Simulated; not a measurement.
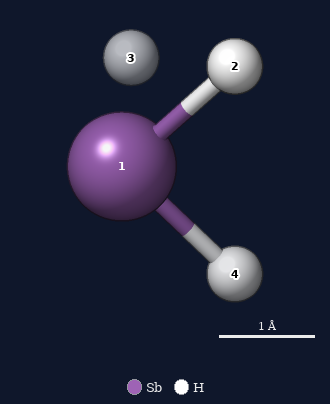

Figure 1. The structure (ball-and-stick view, seen at an oblique angle; atoms are numbered from 1 in the order of the input). Sticks mark near contacts.

# Run report: SbH$_{3}$, single-point calculation

SbH$_{3}$, computed with BCCD(T)/def2-TZVPP, RHF, core potentials def2-TZVPP.

A bond length was changed on purpose from its optimised value.

Input file:
```yaml
crystal:
  periodic: [false, false, false]
  atoms:
    - {symbol: Sb, position_ang: [1.204011, 0.027505, -0.701203]}
    - {symbol: H, position_ang: [1.591611, 0.409505, 0.917197]}
    - {symbol: H, position_ang: [-1.039100, -0.984400, 0.008900]}
    - {symbol: H, position_ang: [0.486711, 1.559205, -0.935003]}
basis:
  gaussian:
    orbitals: def2-TZVPP
scf:
  omitted_lower_state_checks: [cluster_reference, increment]
accuracy: high
correlation:
  method: bccd_t
  frozen_orbitals: {H: 0, Sb: 4}
```

Run on 1 thread of Arm Neoverse V2, 24 GiB of memory available, shared host.

Launch command:
```bash
dft run molecule.yaml --threads 1 --pin off --max-ram 2610MiB --events-out events.jsonl --progress --plain --runs-dir runs
```

Log:
```
Functional definition: HF
  name "HF"
  exchange = exact_x
  correlation = 0
these checks for a lower state are left out or cut short: cluster_reference, increment
1649 factors; integrals over basis functions are off by at most 3.0e-9 eV
mean field evaluation 1: about -6554.7759 eV, gradient 8.1e0 eV
mean field evaluation 2: about -6554.7755 eV, gradient 8.1e0 eV
mean field evaluation 4: about -6555.2116 eV, gradient 1.3e0 eV
mean field evaluation 8: about -6555.2177 eV, gradient 2.7e-3 eV
mean field -6555.21766232 eV, -240.8998058041 hartree, gradient 2.9e-8 eV, S^2 0.000000; 0 other end points of the search recorded, 0 dependent functions left out; unrestricted orbitals would lower it
4 core orbitals not correlated: weight in the atoms' cores, before any rotation towards them, 1.000 or more for the frozen orbitals, at most 0.000 for the correlated occupied ones
reference -6555.21766232 eV, -240.8998058041 hartree; 9, 9 occupied and 79, 79 virtual orbitals, 1649 factors
second order -10.07262976 eV of doubles, -0.00000000 eV of singles
cycle   1  -10.12027277 eV  change   -4.8e-2 eV  update   1.1e-1
cycle   2  -10.49508563 eV  change   -3.7e-1 eV  update   4.5e-2
cycle   3  -10.60486887 eV  change   -1.1e-1 eV  update   2.9e-2
cycle   4  -10.58060666 eV  change    2.4e-2 eV  update   9.0e-3
cycle   5  -10.57969208 eV  change    9.1e-4 eV  update   4.4e-3
cycle   6  -10.58124612 eV  change   -1.6e-3 eV  update   1.6e-3
cycle   7  -10.57998178 eV  change    1.3e-3 eV  update   6.8e-4
cycle   8  -10.58001977 eV  change   -3.8e-5 eV  update   3.5e-4
cycle   9  -10.58021075 eV  change   -1.9e-4 eV  update   9.5e-5
cycle  10  -10.58014902 eV  change    6.2e-5 eV  update   3.7e-5
cycle  11  -10.58016440 eV  change   -1.5e-5 eV  update   1.3e-5
cycle  12  -10.58016358 eV  change    8.2e-7 eV  update   4.5e-6
cycle  13  -10.58016406 eV  change   -4.8e-7 eV  update   1.4e-6
cycle  14  -10.58016429 eV  change   -2.3e-7 eV  update   4.9e-7
cycle  15  -10.58016421 eV  change    7.7e-8 eV  update   1.9e-7
cycle  16  -10.58016411 eV  change    1.0e-7 eV  update   6.4e-8
cycle  17  -10.58016414 eV  change   -2.5e-8 eV  update   3.6e-8
cycle  18  -10.58016294 eV  change    1.2e-6 eV  update   3.5e-7
cycle  19  -10.58016270 eV  change    2.4e-7 eV  update   1.5e-7
cycle  20  -10.58016246 eV  change    2.4e-7 eV  update   6.1e-8
cycle  21  -10.58016243 eV  change    2.3e-8 eV  update   1.7e-8
cycle  22  -10.58016244 eV  change   -2.3e-9 eV  update   6.1e-9
cycle  23  -10.58016244 eV  change   2.6e-10 eV  update   2.7e-9
cycle  24  -10.58016244 eV  change   -2.0e-9 eV  update  8.1e-10
perturbative correction -0.38823543 eV, -0.0142673888 hartree
Total energy: -6566.18606018 eV, -241.3028869910 hartree
Checks for a lower state left out: cluster_reference, increment
```

Key numbers:

- outcome: converged
- total energy: −241.302887 hartree
- SCF energy: −240.899806 hartree
- MP2 energy: −241.269968 hartree
- correlation energy: −0.403081 hartree
- (T) correction: −0.014267 hartree
- basis functions: 92
- T1 diagnostic: 0.022
- SCF solution under orbital rotations: stable within restricted orbitals
- wall time: 22 s
- peak memory: 0.74 GiB
